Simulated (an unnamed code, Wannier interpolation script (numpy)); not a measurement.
# honeycomb Bi sheet capped with H on both sides: topological class of the filled bands

Do the filled bands of honeycomb Bi sheet capped with H on both sides carry a topological index?

Calculated with the unnamed code; PBE, plane waves, spinors with spin–orbit coupling.

**1. The structure**

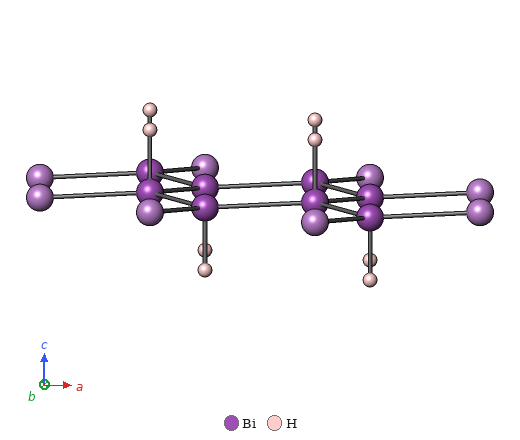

The cell as given, nearly edge on (bismuth purple, hydrogen pink). 2×2×1 cells are drawn. Some periodic images of atoms are drawn too.

The cell holds 4 atoms: 2 Bi and 2 H. Cell: a = 5.428 Å, b = 5.428 Å, c = 16.730 Å, α = 90.0°, β = 90.0°, γ = 120.0°. own sheet built from covalent radii, 13 A of vacuum; start for a relaxation. Vacuum lies along c.

 

**2. Coarse relaxation**

The built sheet is only a guess, so atoms and in-plane cell are relaxed first, cheaply: no spin–orbit coupling and a coarse mesh. The height of the cell is held.

input.yaml

```yaml
crystal:
  lattice:
    - [5.4275, 0.0, 0.0]
    - [-2.71375, 4.700353, 0.0]
    - [0.0, 0.0, 16.73]
  atoms:
    - { symbol: Bi, position: [0.33333333, 0.66666667, 0.50448296] }
    - { symbol: Bi, position: [0.66666667, 0.33333333, 0.49551704] }
    - { symbol: H, position: [0.33333333, 0.66666667, 0.61147639] }
    - { symbol: H, position: [0.66666667, 0.33333333, 0.38852361] }
kpoints:
  mp_grid: { grid: [4, 4, 1] }
scf:
  occupations: { method: fermi_dirac, width: 0.05 }
  max_iter: 100
hamiltonian:
  xc: pbe
relax:
  adjacent_minimum: "off"
  f_tol: 0.05
  max_steps: 40
  cell: { fix: [c, alpha, beta] }
```

On the command line:

```sh
> dft run input.yaml --threads 4 --pin off --max-ram 10240MiB --backend cpu --events-out ev --progress --plain --runs-dir out
```

Numbers of over 12 decimals in the logs are rounded to 6 here.

The program printed:

```text
Engine: dft, aarch64-unknown-linux-gnu
Pseudopotentials: kind: paw
Pseudopotential: Bi, paw, valence charge 15, recommended cutoff 420 eV (normal), Bi.paw
Pseudopotential: H, paw, valence charge 1, recommended cutoff 420 eV (normal), H.paw
Functional definition: PBE
  parameter kappa = 0.804
  parameter beta = 0.066725
  exchange = pbe_x(kappa = kappa, mu = beta*pi^2/3)
[...]
cell:  # Å, volume = 441.0437 Å³
    - [5.517312, 0.0, 0]
    - [-2.758656, 4.778132, 0]
    - [0, 0, 16.73]
  atoms:
    - { symbol: Bi, position: [0.333333, 0.666667, 0.497324] }
    - { symbol: Bi, position: [0.666667, 0.333333, 0.502676] }
    - { symbol: H, position: [0.333333, 0.666667, 0.605692] }
    - { symbol: H, position: [0.666667, 0.333333, 0.394308] }
[key lines of the parts left out:]
SCF converged after 6 iterations
Free energy (F): -24823.707021 eV
Fermi energy:    -1.578351 eV
P = ⅓ Tr σ = -0.0047 GPa (-0.047 kbar)
```

The job ended after 3.4 s (4 threads of Arm Neoverse V2, shared host; peak memory 0.57 GiB; 12 s of CPU time).

Relaxation path:

```csv
step,energy less that of the first step (eV),largest force component (eV/Å),pressure (GPa),volume (Å³)
1,0.0000,0.5933,0.37,426.80
2,-0.0297,0.5972,-0.12,435.25
3,-0.0605,0.0948,0.05,435.41
4,-0.0628,0.0113,0.03,438.52
5,-0.0630,0.0018,-0.01,441.04
6*,-0.0642,0.0021,0.00,441.04
```

Relaxation steps marked * repeat the geometry before them on a plane-wave basis chosen anew for their cell, so energy and pressure can jump there.

The run keeps the 12 symmetry operations that it works with, so distortions that break them were not tested.

```csv
cell as run,before,after,change
a (Å),5.428,5.517,+1.7 %
b (Å),5.428,5.517,+1.7 %
```

The atoms that moved most (Å, along periodic axes as changes of fractional coordinates times the final cell, across vacuum about the mean position):

```
atom     dx     dy      dz  length
 Bi1  0.000  0.000  -0.120   0.120
 Bi2  0.000  0.000   0.120   0.120
  H4  0.000  0.000   0.097   0.097
  H3  0.000  0.000  -0.097   0.097
```

Final coordinates:

```cif
data_structure
_symmetry_space_group_name_H-M 'P 1'
_symmetry_Int_Tables_number 1
_cell_length_a 5.5173
_cell_length_b 5.5173
_cell_length_c 16.7300
_cell_angle_alpha 90.000
_cell_angle_beta 90.000
_cell_angle_gamma 120.000
_cell_volume 441.04
loop_
_atom_site_label
_atom_site_type_symbol
_atom_site_fract_x
_atom_site_fract_y
_atom_site_fract_z
_atom_site_occupancy
Bi1 Bi 0.33333 0.66667 0.49732 1
Bi2 Bi 0.66667 0.33333 0.50268 1
H3 H 0.33333 0.66667 0.60569 1
H4 H 0.66667 0.33333 0.39431 1
```

**3. Relaxation**

A finer mesh and a tighter force limit carry the relaxation on; a new start also renews the basis for the changed cell.

input.yaml

```yaml
crystal:
  lattice:
    - [5.5173117626, 0.0, 0.0]
    - [-2.7586558813, 4.778132147, 0.0]
    - [0.0, 0.0, 16.73]
  atoms:
    - { symbol: Bi, position: [0.3333333333, 0.6666666667, 0.4973243715] }
    - { symbol: Bi, position: [0.6666666667, 0.3333333333, 0.5026756285] }
    - { symbol: H, position: [0.3333333333, 0.6666666667, 0.6056920664] }
    - { symbol: H, position: [0.6666666667, 0.3333333333, 0.3943079336] }
kpoints:
  mp_grid: { grid: [5, 5, 1] }
scf:
  occupations: { method: fermi_dirac, width: 0.05 }
  max_iter: 100
hamiltonian:
  xc: pbe
relax:
  adjacent_minimum: "off"
  f_tol: 0.01
  max_steps: 60
  cell: { fix: [c, alpha, beta] }
```

The program printed:

```text
[...]
Crystal: 4 atoms, lattice volume = 441.044 Å³
Basis set: ecut = 420 eV, 8629 PW (Γ), exchange–correlation on 80×80×240 points (8 copies of the dense FFT grid, shifted against one another)
Bands: 20, of which v1, the nominal top of the filled ones, is band 16 counted from 1 (15 counted from 0)
Symmetry: 12 space group operations
[...]
k-points: 5 of 25
[...]
--- Relaxed structure (1 steps of the walk, 1 accepted, 1 SCFs on fresh bases) ---
[...]
cell:  # Å, volume = 441.0437 Å³
    - [5.517312, 0.0, 0.0]
    - [-2.758656, 4.778132, 0.0]
    - [0.0, 0.0, 16.73]
  atoms:
    - { symbol: Bi, position: [0.333333, 0.666667, 0.4973243715] }
    - { symbol: Bi, position: [0.666667, 0.333333, 0.5026756285] }
    - { symbol: H, position: [0.333333, 0.666667, 0.6056920664] }
    - { symbol: H, position: [0.666667, 0.333333, 0.3943079336] }
[key lines of the parts left out:]
SCF converged after 4 iterations
Free energy (F): -24823.733034 eV
Fermi energy:    -1.527308 eV
P = ⅓ Tr σ = -0.0325 GPa (-0.325 kbar)
```

Elapsed: 1.4 s, on 4 threads; peak memory 0.62 GiB; 4.7 s of CPU time.

Little changed from the start: no atom moved by 0.005 Å and no cell edge by 0.1 %.

The relaxations use PAW potentials, the runs below norm-conserving ones.

**4. The state with spin–orbit coupling, the unnamed code**

Spin–orbit coupling can change the order of the bands, so the run uses two-component states.

input.yaml, as its differences from that of step 3:

```diff
@@ -12,11 +12,25 @@
   mp_grid: { grid: [5, 5, 1] }
+  band_path:
+    path:
+      - [0.0, 0.0, 0.0]
+      - [0.5, 0.0, 0.0]
+      - [0.3333333333, 0.3333333333, 0.0]
+      - [0.0, 0.0, 0.0]
+    npoints: 15
 scf:
   occupations: { method: fermi_dirac, width: 0.05 }
-  max_iter: 100
+  n_extra_bands: 10
+  max_iter: 120
 hamiltonian:
   xc: pbe
-relax:
-  adjacent_minimum: "off"
-  f_tol: 0.01
-  max_steps: 60
-  cell: { fix: [c, alpha, beta] }
+  pseudopotentials: { kind: nc_fr }
+magnetization:
+  noncollinear: true
+  spin_orbit: true
+basis:
+  ecutwfc: 780.0
+output:
+  write_bands: true
+  eigenvalues: true
+checkpoint:
+  write: ck
```

The program printed:

```text
Warning: basis.ecutwfc = 780 eV is below the records' recommended 979.609905 eV, and the density's cutoff is lower with it unless basis.ecutrho_ratio is high enough to keep the records' density cutoff: compare with a run at a higher cutoff
[...]
k-point 0: bands = [... 28 lower, -3.9377, -3.9377, -3.2848, -3.2848, -1.1188, -1.1188, 0.0802, 0.0802, ... 6 higher]
  k-point 1: bands = [... 28 lower, -4.0229, -4.0229, -3.3758, -3.3758, -0.6945, -0.6945, 0.2631, 0.2631, ... 6 higher]
  k-point 2: bands = [... 28 lower, -4.2933, -4.2933, -3.3494, -3.3494, 0.0990, 0.0990, 0.9422, 0.9422, ... 6 higher]
  k-point 4: bands = [... 28 lower, -4.6475, -4.6475, -2.5592, -2.5592, -0.4165, -0.4165, 1.0934, 1.0934, ... 6 higher]
[key lines of the parts left out:]
SCF converged after 8 iterations
Magnetization: |M| = 0.0000 μB,  M = (+0.0000, +0.0000, +0.0000) μB
Free energy (F): -4474.081004 eV
Fermi energy:    -1.794262 eV
```

Elapsed: 67 s, on 4 threads; peak memory 3.5 GiB; 4.5 min of CPU time.

Numbers from this step:

| Quantity | Value |
| --- | --- |
| Fermi energy | -1.794 eV |
| gap, the smaller of mesh and path | 1.004 eV |

The run, held to time reversal, converged; its Fermi energy lies at -1.79 eV on this program's zero.

The cutoff lies under the one recommended for these potentials, to save time; total energies need not be converged at it.

**5. Topological invariants**

The run restarts from the converged density, follows the filled states over planes of the zone, and reads parities where the symmetry of the state allows it.

input.yaml, the sections that differ from step 4:

```yaml
kpoints:
  mp_grid: { grid: [5, 5, 1] }
checkpoint:
  read: ck
output:
  topological_invariants: true
# crystal, scf, hamiltonian, magnetization, basis: as in step 4
```

The program printed:

```text
[...]
Crystal: 4 atoms, lattice volume = 441.044 Å³
Basis set: ecut = 780 eV, 21869 PW (Γ)
Bands: 42, of which v1, the nominal top of the filled ones, is band 32 counted from 1 (31 counted from 0)
Symmetry: 12 space group operations + 12 with time reversal
[...]
k-points: 5 of 25
[...]
--- Topological invariants of the lowest 32 bands, as many as the electrons (of this functional, at the state reached) ---
  two sampled axes: the sheet's index is ν = 1
  bands 32 and 33 are separated throughout the plane, as estimated from the states at the SCF's k-points
  smallest direct gap kept (no minimum is searched for): 1.3419 eV, known to 6.9e-4 eV, at k = (0.3354, 0.3354, 0.0000) in reciprocal vectors
  plane       ν
  k3 = 0      1
[key lines of the parts left out:]
Converged-ψ floor refinement (derivative, response, wavefunction or occupation consumer): ⟨swp⟩=7.0  Hψ=908  notcnv=0
SCF converged after 3 iterations
Magnetization: |M| = 0.0000 μB,  M = (+0.0000, +0.0000, +0.0000) μB
Free energy (F): -4474.081004 eV
Fermi energy:    -1.794250 eV
```

Run time: 47 s. Hardware: 4 threads; peak memory 2.7 GiB.

Planes of the zone:

| normal | place | result |
| --- | --- | --- |
| b3 | centre | ν = 1 |

Odd-parity filled bands at the time-reversal-invariant points:

| k | odd bands |
| --- | --- |
| (0.0, 0.0, 0.0) | 14 |
| (0.0, 0.5, 0.0) | 16 |
| (0.5, 0.0, 0.0) | 16 |
| (0.5, 0.5, 0.0) | 16 |

The Z₂ index is 1: the filled bands are those of a quantum spin Hall system, with protected edge states across the direct gap.

**6. Summary of results**

* direct gap between filled and empty bands: open
* Z₂ index of the sheet: 1

The Z₂ index is 1: the filled bands are those of a quantum spin Hall system, with protected edge states across the direct gap. Semilocal functionals can invert narrow gaps falsely.

[Logs and program files are shortened in this print: banners, set-up blocks, solver, clock and traceback lines can be left out without a mark of their own.]

[Logs are printed without paths, hosts, clocks, repeated set-up lines and the standing remarks that a program may print on its own settings, such as how far it seeks lower states.]

[Hosts, paths, dates, database ids (printed as entryN), source tags and the programs' standing remarks are cut or masked in the printed files.]

[Where a cell is said to come from a database of computed structures, the database is the Materials Project.]

[Lattice constants of own cells that a recipe calls measured were typed without a cited source.]
